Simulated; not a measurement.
## TiS2 monolayer (1T): modes against uniaxial strain along a, the zigzag direction, with the width clamped

Wanted: the shifts of the zone-centre modes of TiS2 monolayer (1T) with strain.

Main program and level: unnamed code; DFT LDA, scalar-relativistic, plane waves, PAW; PAW set soft_1.

### Step 1. Set-up

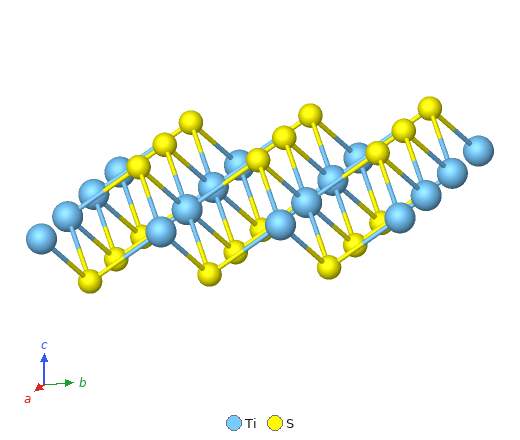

The cell as given, slightly off an axis (titanium blue, sulfur yellow). 3×3×1 cells are drawn. Some periodic images of atoms are drawn too.

The cell holds 3 atoms: 1 Ti and 2 S. Its edges and angles: a = 3.370 Å, b = 3.370 Å, c = 29.504 Å, α = 90.0°, β = 90.0°, γ = 120.0°. Vacuum lies along c. The height across the vacuum is the one that the program set for its solve, not the one typed.

### Step 2. Relaxation

Harmonic phonons are second derivatives at a point where the forces vanish, and they are wanted at zero stress, so atoms and cell are relaxed first. The program lengthens the typed cell of 20.0 Å along the normal to 29.5 Å, as its cut-off of the electrostatics needs, and moves no atom.

The input, input.yaml:

```yaml
crystal:
  lattice:
    - [3.37, 0.0, 0.0]
    - [-1.685, 2.91851, 0.0]
    - [0.0, 0.0, 20.0]
  atoms:
    - { symbol: Ti, position: [0.0, 0.0, 0.5] }
    - { symbol: S, position: [0.333333, 0.666667, 0.5713] }
    - { symbol: S, position: [0.666667, 0.333333, 0.4287] }
  periodic: [true, true, false]
kpoints:
  mp_grid: { grid: [15, 15, 1] }
hamiltonian:
  xc: lda
  pseudopotentials: { kind: paw, paw: { folder: soft_1 }, xc_functional: pbe }
scf:
  occupations: { method: gaussian, width: 0.1 }
output:
  forces: true
  stress: true
  eigenvalues: true
  write_density: true
  write_potential: true
  elf: true
  volumetric_format: npy
relax:
  adjacent_minimum: "off"
  f_tol: 0.005
  max_steps: 80
  cell: { stress_2d_tol: 0.02 }
```

On the command line:

```bash
dft run input.yaml --threads 4 --pin off --max-ram 16384MiB --backend cpu --events-out ev --progress --plain --runs-dir out
```

Numbers of over 12 decimals in the logs are rounded to 6 here.

The log of the run:

```text
Warning: crystal.periodic: the lattice vector that does not repeat stood 0.000° off the slab's normal, 20.000 Å along it as the deck builds it. The run solves the slab on a vector along the normal, 29.504 Å long, with every atom where it was (on the deck's vector they left 17.15 Å outside them, and the widest stretch free of ions among them is 1.43 Å). A fractional position that the run reports is one of the run's ce [...]
Warning: the atoms were moved onto the symmetric positions of the space group found under crystal.symmetry.tolerance 1.0e-5 (fractional; no operation is sought that the atoms, as they stand in a round, miss by more than twice it, and no atom is moved by as much as it), and the run uses the moved positions. Before a round's move an operation carried an atom to 3.37e-6 Å from where it should land, the largest such dist [...]
crystal.periodic: the lattice vector that does not repeat stood 0.000° off the slab's normal, 20.000 Å along it as the deck builds it. The run solves the slab on a vector along the normal, 29.504 Å long, with every atom where it was (on the deck's vector they left 17.15 Å outside them, and the widest stretch free of ions among them is 1.43 Å). A fractional position that the run reports is one of the run's cell, which [...]
Engine: dft, aarch64-unknown-linux-gnu
Pseudopotentials: kind: paw
Pseudopotential: Ti, paw, valence charge 12, recommended cutoff 420 eV (normal), soft_1/Ti.paw
Pseudopotential: S, paw, valence charge 6, recommended cutoff 420 eV (normal), soft_1/S.paw
Functional definition: SPW92
  exchange = slater_x
  correlation = pw_c
Crystal: 3 atoms, lattice volume = 290.183 Å³
Basis set: ecut = 420 eV, 5727 PW (Γ)
Bands: 16, of which v1, the nominal top of the filled ones, is band 12 counted from 1 (11 counted from 0)
Symmetry: 12 space group operations
Space group: P-3m1 (ITA 164), of the structure as read, at distance tolerance 6.6e-5 Å
k-points: 27 of 225
Non-local potential: Ti, projectors of the file, l = 0: 3, l = 1: 2, l = 2: 3, l = 3: 1
Non-local potential: S, projectors of the file, l = 0: 2, l = 1: 2, l = 2: 1
PAW form: soft (Blöchl's): semilocal exchange-correlation on the pseudo side does not see the compensation charge
PAW frozen core: Ti, regenerated for the run's functional, and the local potential with it (the file was generated under x = pbe(κ = 0.804, μ = 0.219515), c = pbe(β = 0.066725))
PAW frozen core: S, regenerated for the run's functional, and the local potential with it (the file was generated under x = pbe(κ = 0.804, μ = 0.219515), c = pbe(β = 0.066725))
PAW one-centre angular grid: Ti, 590 points (default); XC on 64 Gauss nodes
PAW one-centre angular grid: S, 110 points (default); XC on 64 Gauss nodes
Initial density: superposition of atomic densities (neutral atoms: chi_scale 0, normalization atom)
Initial wavefunctions: pseudopotential atomic-orbital guess
Functional: x = slater, c = lda
SCF iter   1: F=—  HF=-4194.229451 eV  |F-HF|=—  |Δ(HF+E_count)|=         —  Δρ=3.04e-2  dr2=3.40e0  ethr=3.10e-3  ⟨swp⟩=16.3  Hψ=4518  notcnv=0
preconditioner: auto → none  [insulator: Δε(μ)=0.737 eV  Ē_g=7.754 eV  σ=0.100 eV  W_gap=1.00  n_scr=16 (ndim 8)  ℏωp=8.7 eV  f_vac=0.762  D(μ)=0.00/eV (n_scr^D=0)  ε∞_Penn≈2.3]
SCF iter   2: F=—  HF=-4194.423650 eV  |F-HF|=—  |Δ(HF+E_count)|=   1.94e-1  Δρ=4.97e-2  dr2=1.30e1  ethr=3.10e-3  ⟨swp⟩=5.1  Hψ=1539  notcnv=0  recentre
preconditioner: auto → LDOS  [metal: Δε(μ)=0.028 eV  Ē_g=6.052 eV  σ=0.100 eV  W_gap=0.16  n_scr=16 (ndim 8)  ℏωp=8.7 eV  f_vac=0.768  D(μ)=2.52/eV (n_scr^D=10)  β→1.0]
SCF iter   3: F=—  HF=-4193.503910 eV  |F-HF|=—  |Δ(HF+E_count)|=   9.20e-1  Δρ=1.60e-2  dr2=9.36e-1  ethr=3.10e-3  ⟨swp⟩=4.7  Hψ=1365  notcnv=0
SCF iter   4: F=—  HF=-4193.288859 eV  |F-HF|=—  |Δ(HF+E_count)|=   2.15e-1  Δρ=2.46e-3  dr2=1.79e-2  ethr=3.10e-3  ⟨swp⟩=3.2  Hψ=940  notcnv=0
SCF iter   5: F=—  HF=-4193.287918 eV  |F-HF|=—  |Δ(HF+E_count)|=   9.41e-4  Δρ=6.47e-4  dr2=8.08e-4  ethr=7.44e-5  ⟨swp⟩=3.3  Hψ=1041  notcnv=0
SCF iter   6: F=—  HF=-4193.287755 eV  |F-HF|=—  |Δ(HF+E_count)|=   1.63e-4  Δρ=1.74e-4  dr2=4.92e-5  ethr=3.37e-6  ⟨swp⟩=3.7  Hψ=1050  notcnv=0
SCF iter   7: F=—  HF=-4193.287693 eV  |F-HF|=—  |Δ(HF+E_count)|=   6.17e-5  Δρ=2.02e-5  dr2=1.94e-6  ethr=2.05e-7  ⟨swp⟩=2.3  Hψ=776  notcnv=0
SCF iter   8: F=—  HF=-4193.287693 eV  |F-HF|=—  |Δ(HF+E_count)|=   1.24e-7  Δρ=8.02e-6  dr2=1.64e-7  ethr=8.06e-9  ⟨swp⟩=3.4  Hψ=877  notcnv=0
iter 9 did not close the SCF: its close was put off until two iterations running show no level that it waits for move by more than its bar (scf_convergence_deferred on its scf_iter line)
SCF iter   9: F=-4193.287693 eV  HF=-4193.287693 eV  |F-HF|=4.91e-11  |Δ(HF+E_count)|=   1.27e-8  Δρ=4.56e-7  dr2=4.63e-10  ethr=4.17e-10  ⟨swp⟩=18.9  Hψ=4906  notcnv=0
SCF iter  10: F=-4193.287693 eV  HF=-4193.287693 eV  |F-HF|=1.82e-12  |Δ(HF+E_count)|=  1.98e-10  Δρ=9.28e-8  dr2=2.75e-11  ethr=1.93e-12  ⟨swp⟩=7.7  Hψ=2841  notcnv=0
SCF 1 converged in 10 iterations: F = -4193.287693 eV  dr2 = 2.75e-11
  greatest PAW one-centre occupation: 0.998 electrons in one spin orbital (limit 2), on the Ti atom at site 0 (counted from 0), in its partial waves of l = 0
relax step   1: F+E_penalty+E_count = -4193.28769292 eV  Δ(F+E_penalty+E_count) = +0.000e0 eV  max|allowed force component| = 4.060e-1 eV/Å  Δτ_max = 0.0000 Å  P = -2.357 N/m  Ω = 290.183 Å³  fix = [c, alpha, beta]  reactions: c -0.000 N/m  (10 SCF iters, dr2 threshold 1.00e-7 eV, accepted)
Crystal: 3 atoms, lattice volume = 284.837 Å³
Basis set: ecut = 420 eV, 5643 PW (Γ)
Initial density: handed on by an earlier stage of this run
Initial wavefunctions: those handed on with the density
iter 1 solved again at ethr=1.07e-4 eV; its pass at ethr=3.10e-3 eV (dr2=2.56e-2 eV) is discarded
SCF iter   1: F=—  HF=-4193.316436 eV  |F-HF|=—  |Δ(HF+E_count)|=         —  Δρ=1.71e-3  dr2=2.82e-2  ethr=1.07e-4  ⟨swp⟩=2.0  Hψ=4349  notcnv=0
preconditioner: auto → LDOS  [insulator: Δε(μ)=0.179 eV  Ē_g=7.067 eV  σ=0.100 eV  W_gap=0.70  n_scr=16 (ndim 8)  ℏωp=8.8 eV  f_vac=0.771  D(μ)=0.42/eV (n_scr^D=4)  ε∞_Penn≈2.6  β→1.0]
SCF iter   2: F=—  HF=-4193.333097 eV  |F-HF|=—  |Δ(HF+E_count)|=   1.67e-2  Δρ=4.30e-3  dr2=1.55e-1  ethr=1.07e-4  ⟨swp⟩=3.6  Hψ=1000  notcnv=0  recentre
SCF iter   3: F=—  HF=-4193.312370 eV  |F-HF|=—  |Δ(HF+E_count)|=   2.07e-2  Δρ=4.63e-4  dr2=1.50e-3  ethr=1.07e-4  ⟨swp⟩=3.1  Hψ=906  notcnv=0
SCF iter   4: F=—  HF=-4193.312453 eV  |F-HF|=—  |Δ(HF+E_count)|=   8.30e-5  Δρ=1.12e-4  dr2=3.09e-5  ethr=6.25e-6  ⟨swp⟩=2.8  Hψ=941  notcnv=0
SCF iter   5: F=—  HF=-4193.312362 eV  |F-HF|=—  |Δ(HF+E_count)|=   9.13e-5  Δρ=5.04e-5  dr2=6.11e-6  ethr=1.29e-7  ⟨swp⟩=2.8  Hψ=773  notcnv=0
SCF iter   6: F=—  HF=-4193.312362 eV  |F-HF|=—  |Δ(HF+E_count)|=   4.57e-7  Δρ=8.25e-6  dr2=7.75e-7  ethr=2.54e-8  ⟨swp⟩=3.5  Hψ=889  notcnv=0
SCF iter   7: F=-4193.312362 eV  HF=-4193.312362 eV  |F-HF|=1.09e-7  |Δ(HF+E_count)|=   8.76e-8  Δρ=4.52e-6  dr2=1.19e-7  ethr=1.25e-9  ⟨swp⟩=19.3  Hψ=4953  notcnv=0
SCF 2 converged in 7 iterations: F = -4193.312362 eV  dr2 = 1.19e-7
relax step   2: F+E_penalty+E_count = -4193.31236205 eV  Δ(F+E_penalty+E_count) = -2.467e-2 eV  max|allowed force component| = 7.816e-4 eV/Å  Δτ_max = 0.0190 Å  P = -0.533 N/m  Ω = 284.837 Å³  energy of the carried Pulay correction = +2.669e-4 eV  fix = [c, alpha, beta]  reactions: c -0.000 N/m  (7 SCF iters, dr2 threshold 3.00e-7 eV, accepted)
Crystal: 3 atoms, lattice volume = 281.466 Å³
Basis set: ecut = 420 eV, 5583 PW (Γ)
iter 1 solved again at ethr=5.72e-6 eV; its pass at ethr=3.10e-3 eV (dr2=1.37e-3 eV) is discarded
SCF iter   1: F=—  HF=-4193.314591 eV  |F-HF|=—  |Δ(HF+E_count)|=         —  Δρ=4.24e-4  dr2=1.58e-3  ethr=5.72e-6  ⟨swp⟩=3.3  Hψ=4508  notcnv=0
preconditioner: auto → LDOS  [insulator: Δε(μ)=0.125 eV  Ē_g=7.142 eV  σ=0.100 eV  W_gap=0.58  n_scr=16 (ndim 8)  ℏωp=8.9 eV  f_vac=0.771  D(μ)=0.53/eV (n_scr^D=4)  ε∞_Penn≈2.5  β→1.0]
SCF iter   2: F=—  HF=-4193.315073 eV  |F-HF|=—  |Δ(HF+E_count)|=   4.83e-4  Δρ=7.04e-4  dr2=5.26e-3  ethr=5.72e-6  ⟨swp⟩=3.7  Hψ=841  notcnv=0  recentre
SCF iter   3: F=—  HF=-4193.314338 eV  |F-HF|=—  |Δ(HF+E_count)|=   7.35e-4  Δρ=1.78e-4  dr2=2.31e-4  ethr=5.72e-6  ⟨swp⟩=3.1  Hψ=741  notcnv=0
SCF iter   4: F=—  HF=-4193.314222 eV  |F-HF|=—  |Δ(HF+E_count)|=   1.16e-4  Δρ=4.98e-5  dr2=7.94e-6  ethr=9.61e-7  ⟨swp⟩=2.6  Hψ=675  notcnv=0
iter 5 did not close the SCF: its close was put off until two iterations running show no level that it waits for move by more than its bar (scf_convergence_deferred on its scf_iter line)
SCF iter   5: F=-4193.314221 eV  HF=-4193.314221 eV  |F-HF|=3.46e-8  |Δ(HF+E_count)|=   1.56e-6  Δρ=1.13e-5  dr2=2.18e-7  ethr=1.25e-9  ⟨swp⟩=18.7  Hψ=5626  notcnv=0
SCF iter   6: F=-4193.314221 eV  HF=-4193.314221 eV  |F-HF|=4.82e-8  |Δ(HF+E_count)|=   4.64e-8  Δρ=5.06e-6  dr2=6.69e-8  ethr=9.08e-10  ⟨swp⟩=12.0  Hψ=4102  notcnv=0
SCF 3 converged in 6 iterations: F = -4193.314221 eV  dr2 = 6.69e-8
relax step   3: F+E_penalty+E_count = -4193.31422064 eV  Δ(F+E_penalty+E_count) = -1.859e-3 eV  max|allowed force component| = 3.577e-3 eV/Å  Δτ_max = 0.0088 Å  P = +0.048 N/m  Ω = 281.466 Å³  energy of the carried Pulay correction = +4.378e-4 eV  fix = [c, alpha, beta]  reactions: c +0.000 N/m  (6 SCF iters, dr2 threshold 3.00e-7 eV, accepted)
[...]
relax step   4: F+E_penalty+E_count = -4193.31422518 eV  Δ(F+E_penalty+E_count) = -4.543e-6 eV  max|allowed force component| = 1.418e-4 eV/Å  Δτ_max = 0.0011 Å  P = +0.001 N/m  Ω = 281.790 Å³  energy of the carried Pulay correction = +4.212e-4 eV  fix = [c, alpha, beta]  reactions: c +0.000 N/m  (5 SCF iters, dr2 threshold 3.55e-9 eV, accepted)
Initial wavefunctions: pseudopotential atomic-orbital guess (no wavefunctions were taken with the density)
iter 1 solved again at ethr=1.80e-7 eV; its pass at ethr=3.10e-3 eV (dr2=4.33e-5 eV) is discarded
SCF iter   1: F=—  HF=-4193.313904 eV  |F-HF|=—  |Δ(HF+E_count)|=         —  Δρ=1.75e-5  dr2=9.62e-8  ethr=1.80e-7  ⟨swp⟩=6.4  Hψ=6401  notcnv=0
preconditioner: auto → LDOS  [insulator: Δε(μ)=0.133 eV  Ē_g=7.144 eV  σ=0.100 eV  W_gap=0.60  n_scr=16 (ndim 8)  ℏωp=8.8 eV  f_vac=0.771  D(μ)=0.51/eV (n_scr^D=4)  ε∞_Penn≈2.5  β→1.0]
SCF iter   2: F=—  HF=-4193.313814 eV  |F-HF|=—  |Δ(HF+E_count)|=   9.04e-5  Δρ=3.25e-6  dr2=4.27e-8  ethr=4.01e-10  ⟨swp⟩=4.3  Hψ=1193  notcnv=0
SCF iter   3: F=—  HF=-4193.313814 eV  |F-HF|=—  |Δ(HF+E_count)|=   6.23e-9  Δρ=2.55e-6  dr2=2.34e-8  ethr=1.78e-10  ⟨swp⟩=3.6  Hψ=1045  notcnv=0
SCF iter   4: F=—  HF=-4193.313814 eV  |F-HF|=—  |Δ(HF+E_count)|=   5.24e-9  Δρ=9.14e-7  dr2=3.91e-9  ethr=9.76e-11  ⟨swp⟩=2.9  Hψ=698  notcnv=0
SCF iter   5: F=—  HF=-4193.313814 eV  |F-HF|=—  |Δ(HF+E_count)|=   1.22e-9  Δρ=2.20e-7  dr2=1.96e-10  ethr=1.63e-11  ⟨swp⟩=3.6  Hψ=953  notcnv=0
SCF iter   6: F=—  HF=-4193.313814 eV  |F-HF|=—  |Δ(HF+E_count)|=  7.09e-11  Δρ=4.43e-8  dr2=6.86e-12  ethr=1.00e-12  ⟨swp⟩=3.7  Hψ=912  notcnv=0
SCF iter   7: F=-4193.313814 eV  HF=-4193.313814 eV  |F-HF|=1.73e-11  |Δ(HF+E_count)|=  1.46e-11  Δρ=5.48e-9  dr2=1.14e-13  ethr=1.00e-12  ⟨swp⟩=13.1  Hψ=3112  notcnv=0
SCF 5 converged in 7 iterations: F = -4193.313814 eV  dr2 = 1.14e-13
relax step   5: F+E_penalty+E_count = -4193.31381371 eV  Δ(F+E_penalty+E_count) = +4.115e-4 eV  max|allowed force component| = 8.914e-5 eV/Å  Δτ_max = 0.0000 Å  P = +0.000 N/m  Ω = 281.790 Å³  fix = [c, alpha, beta]  reactions: c +0.000 N/m  stress off target by 3.15e-4 N/m on what of the cell is left free  SCF on the basis re-selected at this cell (its energy is not comparable with the rows above)  (7 SCF iters)
basis re-selected at this cell: Δ(F+E_penalty+E_count) = +4.115e-4 eV, ΔP = -0.000 N/m vs the last step (what re-selecting the basis moved, of the pressure what is left beyond the Pulay correction that the steps carried, after the strain that the cell walked since its last selection, with what the two solves' SCF thresholds leave and, on support functions, any second-order correction that the steps lacked; it is no m [...]
WARN: The output density's exchange-correlation potential varies sharply where the density is thin. Do not read a vacuum level from v_tot or v_xc, or from such a field of the output density. On a cell that repeats whose density bears no net charge and no dipole along the vacuum's axis use v_es (v_loc + v_h of the components); under efield.dipole_correction with no amplitude use v_es + v_field, which holds any externa [...]
SCF converged after 7 iterations
Free energy (F): -4193.313814 eV
Harris-Foulkes:  -4193.313814 eV  (|F-HF|=1.73e-11)
Internal energy: -4193.311259 eV  (E = F + TS)
E sigma→0 (E₀):  -4193.312536 eV
Entropy (-TS):   -0.002555 eV (-0.852 meV/atom)
Fermi energy:    -5.959725 eV
--- Per-component energies (eV) ---
  E_band       = -540.703087
  E_kinetic    = 492.975862
  E_local      = -34457.342499  (includes V_loc(G=0)·N_el)
  E_nonlocal   = 135.014586
  E_hartree    = 16897.044015
  E_xc         = -292.281270
  E_vxc        = -311.875290  (∫ρ·V_xc dr)
  E_paw        = -2146.626746  (= ΣΔE_a)
  E_vpaw       = -193.563732  (= ΣTr[D̂ρ^β])
  E_aug_tail   = -0.000077  (compensation charges beyond the density's cutoff)
  E_ewald      = 15177.272524
  E_core_change = 0.632346  (= ΣΔE_core)
  E_smearing   = -0.002555  (= −TS)
  E_closure    = 0.000000  (closes the sum)
  Σ components = -4193.313814   (vs F -4193.313814, Δ=0.00e0)
--- Forces (eV/Å), atoms counted from 1 ---
  atom   1  Ti     0.00000000     0.00000000     0.00000000
  atom   2  S      0.00000000     0.00000000    -0.00008914
  atom   3  S     -0.00000000    -0.00000000     0.00008914
  max |Σ_I F_I| component: 1.85e-17 eV/Å
--- 2D stress c σ (N/m, compression-positive) ---
        0.000315       0.000000      -0.000000
        0.000000       0.000315       0.000000
       -0.000000       0.000000       0.000000
  P = ½ c Tr σ = 0.0003 N/m
--- Band table (eV; the first three rows and the last of 27) ---
  k-point 0: bands = [... 8 lower, -8.6705, -7.4644, -5.6743, -5.6743, -5.4228, -5.4228, -4.8465, -1.9609]
  k-point 1: bands = [... 8 lower, -8.6489, -7.2841, -6.2754, -6.0594, -5.2350, -5.0483, -4.7006, -2.1948]
  k-point 2: bands = [... 8 lower, -8.5941, -7.2129, -6.9970, -6.5044, -5.2687, -4.6431, -4.4290, -2.6179]
  k-point 26: bands = [... 8 lower, -10.1153, -8.6836, -8.3777, -8.3777, -4.6220, -4.1498, -4.1498, -2.4061]
--- Relaxed structure (4 steps of the walk, 4 accepted, 1 SCFs on fresh bases) ---
  F+E_penalty+E_count = -4193.31381371 eV   max|allowed force component| = 8.914e-5 eV/Å   (the final SCF, on the basis selected at the relaxed cell)
  cell:  # Å, volume = 281.7904 Å³
    - [3.320911, 0.0, 0]
    - [-1.660456, 2.875994, 0]
    - [0, 0, 29.504]
  atoms:
    - { symbol: Ti, position: [0, 0, 0.338937] }
    - { symbol: S, position: [0.333333, 0.666667, 0.386889] }
    - { symbol: S, position: [0.666667, 0.333333, 0.290985] }
```

Run time: 15 s. Hardware: 4 threads of Arm Neoverse V1, shared host; peak memory 0.57 GiB.

Step by step:

```
step  energy less that of the first step (eV)  largest force component (eV/Å)  volume (Å³)
   1                                   0.0000                          0.4060       290.18
   2                                  -0.0247                          0.0008       284.84
   3                                  -0.0265                          0.0036       281.47
   4                                  -0.0265                          0.0001       281.79
  5*                                  -0.0261                          0.0001       281.79
```

Relaxation steps marked * repeat the geometry before them on a plane-wave basis chosen anew for their cell, so energy and pressure can jump there.

Forces are held to the 12 operations that the run works with; a distortion that breaks them can't arise in this run.

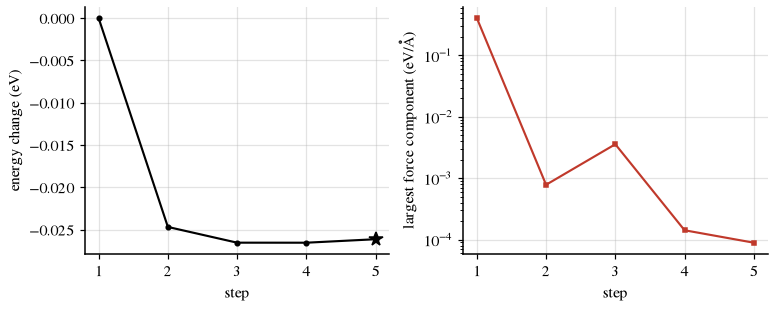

Energy and largest force along the relaxation. Stars mark steps on a basis chosen anew.

```
cell as run  before  after  change
      a (Å)   3.370  3.321  -1.5 %
      b (Å)   3.370  3.321  -1.5 %
```

The atoms that moved most (Å, along periodic axes as changes of fractional coordinates times the final cell, across vacuum about the mean position):

```
atom     dx     dy      dz  length
  S2  0.000  0.000  -0.011   0.011
  S3  0.000  0.000   0.011   0.011
```

Final coordinates:

```xyz
3
Lattice="3.3209 0.0000 0.0000 -1.6605 2.8760 0.0000 0.0000 0.0000 29.5040" Properties=species:S:1:pos:R:3
Ti    0.0000    0.0000   10.0000
S     0.0000    1.9173   11.4148
S     1.6605    0.9587    8.5852
```

This step gave:

- gap on the k-mesh: 0 eV
- area per atom: 3.184 Å²

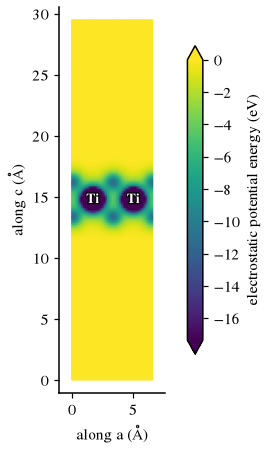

Electrostatic potential energy in the ac plane at fractional y = 0.000, with atoms of Ti within 0.2 Å of it. With pseudopotentials it is smooth inside the atoms' cores, unlike the true potential. The map starts off the cell's origin, so that atoms lie inside it.

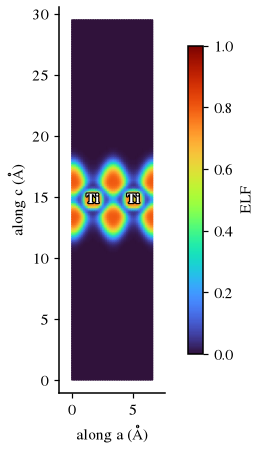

ELF in the ac plane at fractional y = 0.000, with atoms of Ti within 0.2 Å of it. It is the smooth field of the valence electrons, not physical close to the nuclei. The map starts off the cell's origin, so that atoms lie inside it.

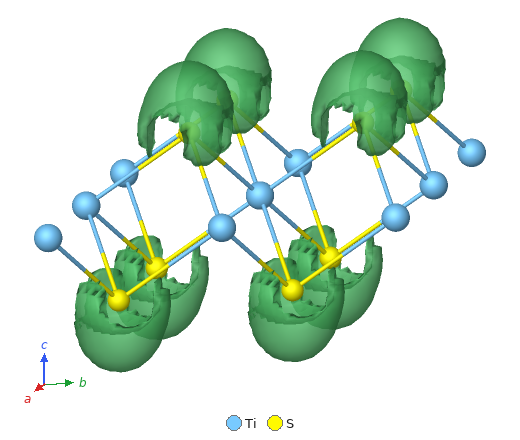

Surface of ELF = 0.85. 2×2×1 cells are drawn.

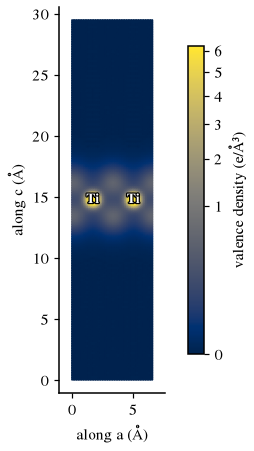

Valence density in the ac plane at fractional y = 0.000, with atoms of Ti within 0.2 Å of it. It is the smooth field of the valence electrons, not physical close to the nuclei. The map starts off the cell's origin, so that atoms lie inside it. The colour scale is stretched toward low values.

### Step 3. Tight relaxation

Phonons need small forces and stress, so the relaxation is finished with tight tolerances on 15×15×1 k points.

The input, input.yaml:

```yaml
crystal:
  lattice:
    - [3.3209114587, 0.0, 0.0]
    - [-1.6604557294, 2.875993687, 0.0]
    - [0.0, 0.0, 29.504]
  atoms:
    - { symbol: Ti, position: [0.0, 0.0, 0.3389370933] }
    - { symbol: S, position: [0.3333333333, 0.6666666667, 0.3868888153] }
    - { symbol: S, position: [0.6666666667, 0.3333333333, 0.2909853713] }
  periodic: [true, true, false]
kpoints:
  mp_grid: { grid: [15, 15, 1] }
hamiltonian:
  xc: lda
  pseudopotentials: { kind: paw, paw: { folder: soft_1 }, xc_functional: pbe }
scf:
  occupations: { method: methfessel_paxton, width: 0.2 }
output:
  forces: true
  stress: true
  eigenvalues: true
relax:
  adjacent_minimum: "off"
  f_tol: 0.001
  max_steps: 60
  cell: { stress_2d_tol: 0.002 }
```

The log of the run:

```text
[...]
Crystal: 3 atoms, lattice volume = 281.790 Å³
Basis set: ecut = 420 eV, 5583 PW (Γ)
Bands: 16, of which v1, the nominal top of the filled ones, is band 12 counted from 1 (11 counted from 0)
Symmetry: 12 space group operations
[...]
k-points: 27 of 225
[...]
--- Relaxed structure (4 steps of the walk, 4 accepted, 1 SCFs on fresh bases) ---
[...]
cell:  # Å, volume = 281.6526 Å³
    - [3.320100, 2.886050399816416e-11, 0]
    - [-1.660050, 2.875291, 0]
    - [0, 0, 29.504]
  atoms:
    - { symbol: Ti, position: [0, 0, 0.338937] }
    - { symbol: S, position: [0.333333, 0.666667, 0.386907] }
    - { symbol: S, position: [0.666667, 0.333333, 0.290967] }
[key lines of the parts left out:]
SCF converged after 8 iterations
Free energy (F): -4193.312215 eV
Fermi energy:    -5.946869 eV
P = ½ c Tr σ = 0.0000 N/m
```

The job ended after 13 s (4 threads; peak memory 0.57 GiB).

Little changed from the start: no atom moved by 0.005 Å and no cell edge by 0.1 %.

Numbers from this step:

```yaml
area_per_atom: 3.182 Å²
```

The largest force component left is 0.0062 meV/Å, within the tolerances set.

[end of part 1 of 3]

[Logs are printed without paths, hosts, clocks, repeated set-up lines and the standing remarks that a program may print on its own settings, such as how far it seeks lower states.]

[Hosts, paths, dates, database ids (printed as entryN), source tags and the programs' standing remarks are cut or masked in the printed files.]
